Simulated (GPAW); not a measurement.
**Magnetic state of Fe2 V1 Fe2 001 from several starts**

Wanted: the moments of Fe2 V1 Fe2 001 and the energy of each order that was tried.

Method: PBE; plane waves with GPAW's PAW setups, scalar-relativistic, in GPAW 26.7.0.

## 1. Starting point

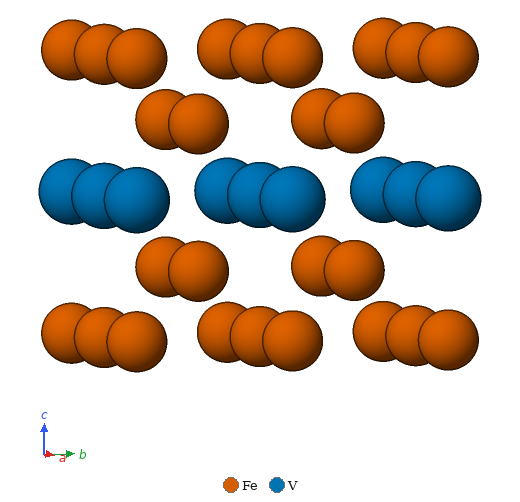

The cell as given, from the side, with the c axis up (iron orange, vanadium blue). 2×2×1 cells are drawn. Some periodic images of atoms are drawn too.

The cell holds 5 atoms: 4 Fe and 1 V. Cell: a = 3.024 Å, b = 3.024 Å, c = 17.384 Å, α = 90.0°, β = 90.0°, γ = 90.0°. ideal sites on the substrate's mesh, layer spacings from atomic volumes, unrelaxed, 12 A of vacuum. Vacuum lies along c.

## 2. Order 1, typed as ferro ++++

The parallel start comes first: it fits the smallest cell, keeps the most symmetry and shows whether parallel moments form.

File order1.py:

```python
import json
import numpy as np
from ase import Atoms
from ase.parallel import paropen, parprint
from gpaw import GPAW

atoms = Atoms(['Fe', 'Fe', 'V', 'Fe', 'Fe'],
    cell=[[3.024, 0.0, 0.0],
         [0.0, 3.024, 0.0],
         [0.0, 0.0, 17.3835]],
    scaled_positions=[[0.0, 0.0, 0.345155],
         [0.5, 0.5, 0.419385],
         [0.0, 0.0, 0.5],
         [0.5, 0.5, 0.580615],
         [0.0, 0.0, 0.654845]],
    pbc=True,
    magmoms=[2.6, 2.6, 0.0, 2.6, 2.6])
atoms.calc = GPAW(mode={'name': 'pw', 'ecut': 450},
    xc='PBE',
    kpts={'size': (20, 20, 1), 'gamma': True},
    occupations={'name': 'fermi-dirac', 'width': 0.05},
    convergence={'density': 1e-05, 'energy': 1e-05},
    maxiter=250,
    mixer={'name': 'pulay', 'beta': 0.03, 'nmaxold': 8, 'weight': 100},
    symmetry={'tolerance': 1e-4},
    txt='order1.txt')
e = atoms.get_potential_energy(force_consistent=True)
res = {'free_energy': e, 'energy_sigma0': atoms.get_potential_energy(), 'fermi_energy': atoms.calc.get_fermi_level()}
res['moments'] = atoms.get_magnetic_moments().tolist()
res['total'] = atoms.get_magnetic_moment()
parprint('site moments (muB):', np.round(res['moments'], 3))
parprint(f"total moment: {res['total']:.3f} muB")
parprint(f'free energy: {e:.6f} eV')
atoms.calc.write('order1.gpw')
with paropen('results.json', 'w') as f:
    json.dump(res, f)
```

Run with:

```sh
> OMP_NUM_THREADS=1 mpirun -n 4 gpaw python order1.py > order1.log
```

Numbers of over 12 decimals in the logs are rounded to 6 here.

What it wrote:

```text
site moments (muB): [ 2.944  2.069 -0.91   2.069  2.944]
total moment: 9.205 muB
free energy: -41.898131 eV

--- order1.txt ---
Input parameters:
  mode=PW(ecut=450),
  convergence={'density': 1e-05, 'energy': 1e-05},
  kpts=MonkhorstPack(size=(20, 20, 1), gamma=True),
  maxiter=250,
  mixer=Pulay(name='pulay', nmaxold=8, beta=0.03, weight=100, sigma=0.015, g_ss=None),
  occupations=Occupations(name='fermi-dirac', width=0.05),
  symmetry=Symmetry(tolerance=0.0001),
  xc=XC(name='PBE')

Diagonalizing LCAO Hamiltonian
Converting LCAO to pw mode
   .------.
  /|      |
 * |      |
 | |      |
 | |      |
 | |      |
 | |      |
 | |      |
 | |      |
 Fe|      |
 | | Fe   |
 | |      |
 | |      |
 V | Fe   |
 | |      |
 | |      |
 Fe|      |
 | |      |
 | |      |
 | |      |
 | |      |
 | .------.
 |/      /
 *------*

Atoms  # Å, Bohr magnetons
|   | symbol |        x |        y |         z |    initial magnetic moments |
|---|--------|----------|----------|-----------|-----------------------------|
| 0 |     Fe | 0.000000 | 0.000000 |  6.000002 | ( 0.0000,  0.0000,  2.6000) |
| 1 |     Fe | 1.512000 | 1.512000 |  7.290379 | ( 0.0000,  0.0000,  2.6000) |
| 2 |      V | 0.000000 | 0.000000 |  8.691750 | ( 0.0000,  0.0000,  0.0000) |
| 3 |     Fe | 1.512000 | 1.512000 | 10.093121 | ( 0.0000,  0.0000,  2.6000) |
| 4 |     Fe | 0.000000 | 0.000000 | 11.383498 | ( 0.0000,  0.0000,  2.6000) |

Unit cell  # Å
| periodic |        x |        y |         z |   lengths |    angles |
|----------|----------|----------|-----------|-----------|-----------|
|      yes | 3.024000 | 0.000000 |  0.000000 |  3.024000 | 90.000000 |
|      yes | 0.000000 | 3.024000 |  0.000000 |  3.024000 | 90.000000 |
|      yes | 0.000000 | 0.000000 | 17.383500 | 17.383500 | 90.000000 |

Number of symmetries: 16

BZ-sampling:
  Number of BZ points: 400
  Number of IBZ points: 66

  Monkhorst-Pack size: [20, 20, 1]
  Monkhorst-Pack shift: [0.025, 0.025, 0.0]

K-points  # in reciprocal-cell coordinates
|     |                                coordinates |     weight |
|-----|--------------------------------------------|------------|
|   0 | ( -0.00000000,  -0.00000000,   0.00000000) | 0.00250000 |
|   1 | (  0.05000000,  -0.00000000,   0.00000000) | 0.01000000 |
|   2 | (  0.05000000,   0.05000000,   0.00000000) | 0.01000000 |
|   3 | (  0.10000000,  -0.00000000,   0.00000000) | 0.01000000 |
|   4 | (  0.10000000,   0.05000000,   0.00000000) | 0.02000000 |
|   5 | (  0.10000000,   0.10000000,   0.00000000) | 0.01000000 |
|   6 | (  0.15000000,  -0.00000000,   0.00000000) | 0.01000000 |
|   7 | (  0.15000000,   0.05000000,   0.00000000) | 0.02000000 |
|   8 | (  0.15000000,   0.10000000,   0.00000000) | 0.02000000 |
|   9 | (  0.15000000,   0.15000000,   0.00000000) | 0.01000000 |
| ... |                                            |            |
|  65 | (  0.50000000,   0.50000000,   0.00000000) | 0.00250000 |

Plane wave coefficients: 3488
Cutoff: 450.000000 eV

Spin-components: 2 (collinear spins)
Bands:           38
Projectors:      30
Spin-degeneracy: 1
Datatype:        complex128

Parallelization:
  kpt:    4
  domain: 1
  band:   1

Density:
  Valence electrons: 45.0
  Components: 2
  Grid points: [15 15 90]
  Charge: 0.0  # |e|

Potential:
  Grid points: [15 15 90]

species:
  Fe:
    name:    Iron
    Z:       26.0
    valence: 8
    core:    18
    charge:  0.0  # [|e|]
    compensation charges:
      type: gauss
      rc: 0.33  # [Å]
      lmax: 2
    cutoffs:
      filter: 2.06  # [Å]
      core: 2.67  # [Å]
    projectors
    | kind |    occ | energy [eV] | rcut [Å] |
    |------|--------|-------------|----------|
    |   4s |  2.000 |      -5.291 |    1.164 |
    |   4p |  0.000 |      -1.326 |    1.058 |
    |   3d |  6.000 |      -7.505 |    1.058 |
    |    s |        |      21.920 |    1.164 |
    |    p |        |      25.885 |    1.058 |
    |    d |        |      19.706 |    1.058 |

    Using partial waves for Fe as LCAO basis

  V:
    name:    Vanadium
    Z:       23.0
    valence: 13
    core:    10
    charge:  0.0  # [|e|]
    compensation charges:
      type: gauss
      rc: 0.37  # [Å]
      lmax: 2
    cutoffs:
      filter: 2.14  # [Å]
      core: 0.96  # [Å]
    projectors
    | kind |    occ | energy [eV] | rcut [Å] |
    |------|--------|-------------|----------|
    |   3s |  2.000 |     -70.222 |    1.254 |
    |   4s |  2.000 |      -4.702 |    1.254 |
    |   3p |  6.000 |     -44.043 |    1.281 |
    |   4p |  0.000 |      -1.444 |    1.281 |
    |   3d |  3.000 |      -5.164 |    1.169 |
    |    d |        |      22.047 |    1.169 |

    Using partial waves for V as LCAO basis

Reference energy: -164298.313962  # eV

eigensolver:
  PPCG
  Converge bands: occupied
  niter=2

density mixing:
  Pulay-Mixer
  Linear mixing parameters: 0.03
  Old densities: 8
  Fourier metric: weight=100, sigma=0.015

occupation numbers:
  Fermi-Dirac:
    width: 0.0500  # eV

poisson solver:
  ecut: 3600.000000  # eV

xc functional:
  name: PBE with 2 nearest neighbor stencil

convergence criteria:
- Maximum integral of absolute [dens]ity change: 1e-05 electrons / valence electron
- Maximum [total energy] change in last 3 cyles: 1e-05 eV / valence electron
- Maximum integral of absolute [eigenst]ate change: 4e-08 eV^2 / valence electron
maximum number of iterations: 250

SCF iterations
|iter     |      energy | eigst |  dens |  magmom |
|---------|-------------|-------|-------|---------|
|iter:   1|       0s |  -44.325773 | +0.42 |       | +10.4211|
|iter:   2|       4s |  -43.162535 | -1.25 | -0.72 | +10.4085|
|iter:   3|       9s |  -42.731522 | -2.02 | -0.87 | +10.3742|
|iter:   4|      14s |  -41.904117 | -1.56 | -0.91 | +10.2678|
|iter:   5|      19s |  -41.459659 | -1.15 | -1.00 | +10.0912|
|iter:   6|      24s |  -41.520769 | -1.88 | -1.17 | +10.0173|
|iter:   7|      29s |  -41.550577 | -2.11 | -1.15 |  +9.9523|
|iter:   8|      34s |  -41.563531 | -2.68 | -1.24 |  +9.9061|
|iter:   9|      38s |  -41.667131 | -2.43 | -1.29 |  +9.8204|
|iter:  10|      43s |  -41.883471 | -1.84 | -1.30 |  +9.3335|
[... 28 iterations left out ...]
|iter:  39|     178s |  -41.874206c| -8.02c| -4.40 |  +9.2058|
|iter:  40|     180s |  -41.874205c| -7.95c| -4.45 |  +9.2057|
|iter:  41|     183s |  -41.874204c| -7.81c| -4.53 |  +9.2056|
|iter:  42|     185s |  -41.874205c| -7.91c| -4.55 |  +9.2054|
|iter:  43|     187s |  -41.874205c| -8.32c| -4.64 |  +9.2053|
|iter:  44|     189s |  -41.874205c| -8.64c| -4.71 |  +9.2053|
|iter:  45|     192s |  -41.874205c| -8.59c| -4.73 |  +9.2054|
|iter:  46|     194s |  -41.874205c| -8.41c| -4.81 |  +9.2054|
|iter:  47|     196s |  -41.874206c| -8.75c| -4.97 |  +9.2054|
|iter:  48|     198s |  -41.874206c| -9.02c| -5.07c|  +9.2054|

Converged in 48 steps
Energy contributions relative to reference atoms: (reference = -164298.313962)

Energy contributions:
  Kinetic:          22.462053
  Coulomb:         -20.119899
  Zero:              0.636374
  External:          0.000000
  Xc:              -44.828809
  Entropy:          -0.047851
  Spinorbit:         0.000000
  ----------------------------
  Free energy:     -41.898131
  Extrapolated:    -41.874206

dipole moment: (-22.040647, -22.040647, -0.000342)  # |e|*Ang

Total magnetic moment: (0.000000, 0.000000, 9.205415)

Local magnetic moments
|        x |        y |         z |
|----------|----------|-----------|
| 0.000000 | 0.000000 |  2.943627 |  # Fe   0
| 0.000000 | 0.000000 |  2.068542 |  # Fe   1
| 0.000000 | 0.000000 | -0.910226 |  # V    2
| 0.000000 | 0.000000 |  2.068542 |  # Fe   3
| 0.000000 | 0.000000 |  2.943627 |  # Fe   4

Fermi level: 1.694
Eigenvalues  # (at kpt = [-0.000, -0.000, 0.000])
| band index |      eig [eV] | occ [0-1] |      eig [eV] | occ [0-1] |
|------------|---------------|-----------|---------------|-----------|
|          0 |       -62.299 |     1.000 |       -63.192 |     1.000 |
|        ... |               |           |               |           |
|         16 |        -0.843 |     1.000 |         1.332 |     0.999 |
|         17 |        -0.739 |     1.000 |         1.440 |     0.994 |
|         18 |        -0.371 |     1.000 |         1.692 |     0.514 |
|         19 |        -0.343 |     1.000 |         1.692 |     0.514 |
|         20 |        -0.262 |     1.000 |         1.847 |     0.045 |
|         21 |         0.048 |     1.000 |         1.870 |     0.029 |
|         22 |         0.048 |     1.000 |         2.388 |     0.000 |
|         23 |         0.148 |     1.000 |         2.420 |     0.000 |
|         24 |         0.148 |     1.000 |         2.420 |     0.000 |
|         25 |         0.572 |     1.000 |         2.540 |     0.000 |
|         26 |         0.808 |     1.000 |         3.007 |     0.000 |
|         27 |         2.013 |     0.002 |         3.054 |     0.000 |
|         28 |         2.197 |     0.000 |         3.197 |     0.000 |
|         29 |         2.310 |     0.000 |         3.363 |     0.000 |
|         30 |         2.977 |     0.000 |         3.363 |     0.000 |
|        ... |               |           |               |           |
|         37 |         8.811 |     0.000 |         9.177 |     0.000 |

No gap
No difference between direct/indirect transitions
```

Run time: 3.5 min. Hardware: 4 MPI ranks of Arm Neoverse V2, shared host; peak memory 1.1 GiB.

Spin moment in the augmentation sphere by atom:

```
atom  spin moment in the augmentation sphere (μB)
 Fe1                                         2.94
 Fe2                                         2.07
  V3                                        -0.91
 Fe4                                         2.07
 Fe5                                         2.94
```

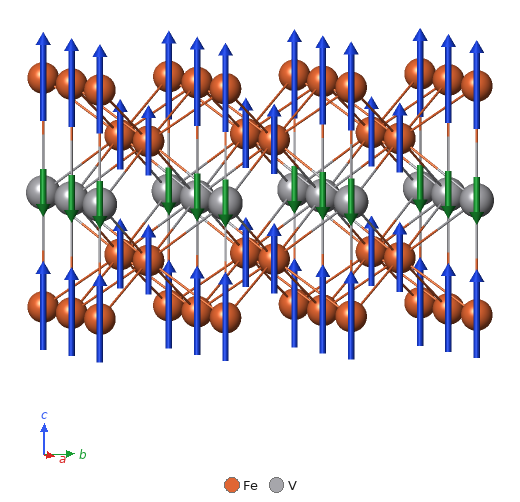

Spin moment in the augmentation sphere as arrows, the longest 2.94 μB. Up and down stand for the sign. Arrows give size and sign along the axis of quantisation, drawn up and down the page. Each arrow also spans its atom, so small moments look longer than they are. The two directions have two colours. 2×3×1 cells are drawn. Some periodic images of atoms are drawn too.

This step gave:

| Property | Result |
| --- | --- |
| magnetization | 9.205 μB |
| final state | ferrimagnetic |

After 48 cycles the largest moment stands at 2.94 μB.

(Continued in part 2 of 2.)

[Logs and program files are shortened in this print: banners, set-up blocks, solver, clock and traceback lines can be left out without a mark of their own.]

[Logs are printed without paths, hosts, clocks, repeated set-up lines and the standing remarks that a program may print on its own settings, such as how far it seeks lower states.]

[Hosts, paths, dates, database ids (printed as entryN), source tags and the programs' standing remarks are cut or masked in the printed files.]

[Where a cell is said to come from a database of computed structures, the database is the Materials Project.]
